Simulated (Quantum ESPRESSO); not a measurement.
# GaN/Ga(1-x)Al(x)N (10-10) interfaces, on the lattice of GaN, stepped through the share x of Al, part 2 of 10

Aim: how the results for GaN/Ga(1-x)Al(x)N (10-10) interfaces, on the lattice of GaN change with the share x of Al.

Quantum ESPRESSO 7.5; plane-wave DFT, LDA, GBRV ultrasoft pseudopotentials.

So far. Step 2 (Relaxing cell and ions of the reference):  The last row is no step: it is a fresh SCF in the final cell with a new plane-wave basis, +2 meV from the row before. The relaxed cell has a = 3.154, c = 5.142 Å (conventional setting).

## (3) Self-consistent run of the reference

A bulk run at that cell gives the reference energy and levels.

ref.bulk.in reads:

```
&control
  prefix = 'ref.bulk'
  outdir = './out'
  pseudo_dir = './pseudo'
  calculation = 'scf'
  tprnfor = .true.
/
&system
  ibrav = 0
  nat = 8
  ntyp = 2
  ecutwfc = 40
  ecutrho = 200
  occupations = 'smearing'
  smearing = 'fd'
  degauss = 0.002
  nbnd = 52
/
&electrons
  conv_thr = 1e-09
  mixing_beta = 0.4
  electron_maxstep = 120
/
ATOMIC_SPECIES
  Ga  69.7230  ga_lda_v1.4.uspp.F.UPF
  N   14.0070  n_lda_v1.2.uspp.F.UPF
CELL_PARAMETERS angstrom
  3.15391494600000 0.00000000000000 0.00000000000000
  0.00000000000000 5.14194925300000 0.00000002900000
  0.00000000000000 0.00000003100000 5.46271074000000
ATOMIC_POSITIONS crystal
  Ga  0.500000000000 0.500307347800 0.166667235200
  N   0.500000000000 0.876692535000 0.166667399600
  Ga  0.000000000000 0.000307532300 0.333333351100
  N   0.000000000000 0.376692647100 0.333332478200
  Ga  0.000000000000 0.500307498000 0.666666598800
  N   0.000000000000 0.876692616000 0.666667542500
  Ga  0.500000000000 0.000307346400 0.833332816700
  N   0.500000000000 0.376692477400 0.833332577900
K_POINTS automatic
  10 6 6 0 0 0
```

Started as:

```sh
$ OMP_NUM_THREADS=1 mpirun -n 4 pw.x -nk 4 -in ref.bulk.in > ref.bulk.out
```

Output:

```text
[banner, memory and clock lines left out]
Program PWSCF v.7.5 starts
[citation notice left out]

[...]
Message from routine setup:
[...]
bravais-lattice index     =            0
     lattice parameter (alat)  =       5.9600  a.u.
     unit-cell volume          =     597.8367 (a.u.)^3
     number of atoms/cell      =            8
     number of atomic types    =            2
     number of electrons       =        96.00
     number of Kohn-Sham states=           52
     kinetic-energy cutoff     =      40.0000  Ry
     charge density cutoff     =     200.0000  Ry
     scf convergence threshold =      1.0E-09
     mixing beta               =       0.4000
     number of iterations used =            8  plain     mixing
     Exchange-correlation= SLA  PZ   NOGX NOGC
                           (   1   1   0   0   0   0   0)

[...]
PseudoPot. # 1 for Ga read from file:
     ./pseudo/ga_lda_v1.4.uspp.F.UPF
     Pseudo is Ultrasoft + core correction, Zval = 19.0
     Generated by new atomic code, or converted to UPF format
     Using radial grid of  871 points,  6 beta functions with:
                l(1) =   0
                l(2) =   0
                l(3) =   1
                l(4) =   1
                l(5) =   2
                l(6) =   2
     Q(r) pseudized with  8 coefficients,  rinner =    1.250   1.250   1.250
                                                       1.250   1.250

     PseudoPot. # 2 for N  read from file:
     ./pseudo/n_lda_v1.2.uspp.F.UPF
     Pseudo is Ultrasoft + core correction, Zval =  5.0
     Generated by new atomic code, or converted to UPF format
     Using radial grid of  729 points,  4 beta functions with:
                l(1) =   0
                l(2) =   0
                l(3) =   1
                l(4) =   1
     Q(r) pseudized with  8 coefficients,  rinner =    0.900   0.900   0.900

     atomic species   valence    mass     pseudopotential
     Ga               19.00    69.72300     Ga( 1.00)
     N                 5.00    14.00700     N ( 1.00)

      2 Sym. Ops. (no inversion) found

[...]
number of k points=   120  Fermi-Dirac smearing, width (Ry)=  0.0020

     Number of k-points >= 100: set verbosity='high' to print them.

     Dense  grid:    28607 G-vectors     FFT dimensions: (  27,  45,  48)

     Smooth grid:    20385 G-vectors     FFT dimensions: (  24,  40,  45)

     Check: negative core charge=   -0.000002

     Initial potential from superposition of free atoms

     starting charge      92.0000, renormalised to      96.0000
     Starting wfcs are   64 randomized atomic wfcs

     per-process dynamical memory:    92.6 Mb

     Self-consistent Calculation

     iteration #  1     ecut=    40.00 Ry     beta= 0.40
     Davidson diagonalization with overlap
     ethr =  1.00E-02,  avg # of iterations =  2.7

     total energy              =   -1733.85793192 Ry
     estimated scf accuracy    <      20.33583851 Ry

     iteration #  2     ecut=    40.00 Ry     beta= 0.40
[...]
total energy              =   -1740.74052794 Ry
     estimated scf accuracy    <       1.51992351 Ry

     iteration #  3     ecut=    40.00 Ry     beta= 0.40
[...]
total energy              =   -1740.83540043 Ry
     estimated scf accuracy    <       0.13816240 Ry

     iteration #  4     ecut=    40.00 Ry     beta= 0.40
[...]
total energy              =   -1740.85582352 Ry
     estimated scf accuracy    <       0.01100929 Ry

     iteration #  5     ecut=    40.00 Ry     beta= 0.40
[...]
total energy              =   -1740.85610741 Ry
     estimated scf accuracy    <       0.00315756 Ry

     iteration #  6     ecut=    40.00 Ry     beta= 0.40
[...]
total energy              =   -1740.85694767 Ry
     estimated scf accuracy    <       0.00014768 Ry

[...]
iteration #  9     ecut=    40.00 Ry     beta= 0.40
[...]
total energy              =   -1740.85700975 Ry
     estimated scf accuracy    <       0.00000044 Ry

     iteration # 10     ecut=    40.00 Ry     beta= 0.40
[...]
total energy              =   -1740.85700989 Ry
     estimated scf accuracy    <          2.7E-09 Ry

     iteration # 11     ecut=    40.00 Ry     beta= 0.40
[...]
total energy              =   -1740.85700989 Ry
     estimated scf accuracy    <          2.6E-09 Ry

     iteration # 12     ecut=    40.00 Ry     beta= 0.40
[...]
End of self-consistent calculation

     Number of k-points >= 100: set verbosity='high' to print the bands.

     the Fermi energy is    12.6212 ev

!    total energy              =   -1740.85700989 Ry
     estimated scf accuracy    <          1.1E-10 Ry
     smearing contrib. (-TS)   =      -0.00000000 Ry
     internal energy E=F+TS    =   -1740.85700989 Ry

     The total energy is F=E-TS. E is the sum of the following terms:
     one-electron contribution =   -1334.25643765 Ry
     hartree contribution      =     718.34107195 Ry
     xc contribution           =    -213.02140004 Ry
     ewald contribution        =    -911.92024416 Ry

     convergence has been achieved in  12 iterations

     Forces acting on atoms (cartesian axes, Ry/au):

     atom    1 type  1   force =     0.00000000    0.00000442   -0.00000097
     atom    2 type  2   force =     0.00000000   -0.00000362   -0.00000019
     atom    3 type  1   force =     0.00000000    0.00000298   -0.00000136
     atom    4 type  2   force =     0.00000000   -0.00000343    0.00000137
     atom    5 type  1   force =     0.00000000    0.00000338    0.00000098
     atom    6 type  2   force =     0.00000000   -0.00000386   -0.00000103
     atom    7 type  1   force =     0.00000000    0.00000110    0.00000195
     atom    8 type  2   force =     0.00000000   -0.00000098   -0.00000074

     Total force =     0.000010     Total SCF correction =     0.000010
     SCF correction compared to forces is large: reduce conv_thr to get better values

[...]
```

Wall time 1.8 min (4 MPI ranks of Arm Neoverse V1, shared host); peak memory 0.56 GiB; 7 min of CPU time.

This step gave:

```
free energy                          : -23685.5662 eV
Fermi energy                         : 12.62 eV
valence top, on the run's zero       : 11.04 eV
conduction bottom, on the run's zero : 13.16 eV
gap by band count                    : 2.123 eV
```

## (4) Electrostatic potential of the reference

plot_num = 11 writes the bare and Hartree potential, from which vacuum levels or, in a crystal, the mean potential are read.

ref.bulk.pot.in reads:

```
&inputpp
  prefix = 'ref.bulk'
  outdir = './out'
  filplot = 'ref.bulk.pot.dat'
  plot_num = 11
/
```

Started as:

```sh
$ OMP_NUM_THREADS=1 mpirun -n 4 pp.x -in ref.bulk.pot.in > ref.bulk.pot.out
```

Output:

```text
[banner, memory and clock lines left out]
Program POST-PROC v.7.5 starts

          URL

     ./out/ref.bulk.save/

     IMPORTANT: XC functional enforced from input :
     Exchange-correlation= PZ
                           (   1   1   0   0   0   0   0)
     Any further DFT definition will be discarded
     Please, verify this is what you really want

     Check: negative core charge=   -0.000002

     Calling punch_plot, plot_num =  11
     Writing data to file  ref.bulk.pot.dat
     Message from routine chdens:
     namelist plot not found or invalid, exiting
```

Elapsed: 0.82 s, on 4 MPI ranks; peak memory 0.09 GiB; 3 s of CPU time.

Electrostatic potential energy of an electron; zero at the highest filled level of the SCF mesh. The potential energy, planar mean by z:

```
z (Å)  potential energy, planar mean (eV)
 0.00                                1.05
 0.34                               -1.53
 0.68                               -7.78
 0.91                               -10.5
 1.25                               -9.94
 1.59                               -10.4
 1.93                               -9.49
 2.16                               -5.62
 2.50                              -0.124
 2.85                               0.752
 3.19                               -3.42
 3.41                               -7.78
 3.76                               -10.7
 4.10                               -9.71
 4.44                               -10.7
 4.67                               -9.49
 5.01                               -3.42
 5.35                               0.752
```

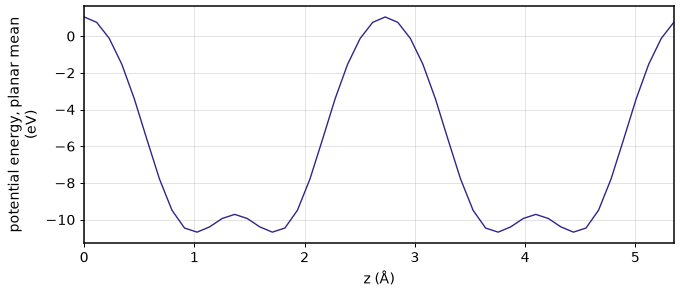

Potential energy, planar mean against z.

(Continued in part 3 of 10.)

[Logs are printed without paths, hosts, clocks, repeated set-up lines and the standing remarks that a program may print on its own settings, such as how far it seeks lower states.]

[Hosts, paths, dates, database ids (printed as entryN), source tags and the programs' standing remarks are cut or masked in the printed files.]

[Maps of the electrostatic potential energy from the unnamed code leave out the sawtooth potential of an applied field or a dipole correction, so their vacuum need not be flat; planar profiles and work functions include it.]
